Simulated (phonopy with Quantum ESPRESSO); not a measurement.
# How the atoms of TiTe₂ vibrate

A single layer of TiTe₂ with a hexagonal cell, 3.6 Å from its lowest to its highest nuclei; a = 3.611 Å in the plane. The arrows show how the atoms move in two of the vibrations at the zone centre; half a period later all arrows turn round. Modes computed with LDA in Quantum ESPRESSO and phonopy by finite displacements in a 1 × 1 × 1 supercell (9 × 9 × 1 k-points for the unit cell).

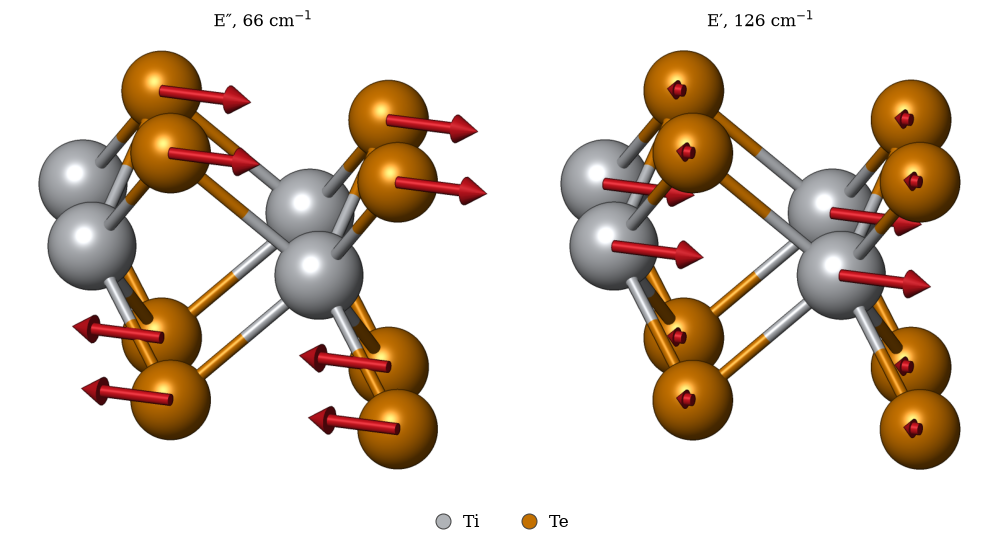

- The E″ mode at 66 cm⁻¹ is twofold, so the motion can also point elsewhere; in it the Ti atom stays at rest and the Te atoms move.
- The E′ mode at 126 cm⁻¹ is twofold, so the motion can also point elsewhere; in it Ti has 84 % of the kinetic energy.

Run time: 3.8 min on 4 threads of Arm Neoverse N1, shared host (Quantum ESPRESSO, forces on displaced supercells, LDA, TiTe2, 3 atoms, k-mesh 9×9×1, supercell 1×1×1).

[This study's Quantum ESPRESSO runs used version 7.5.]
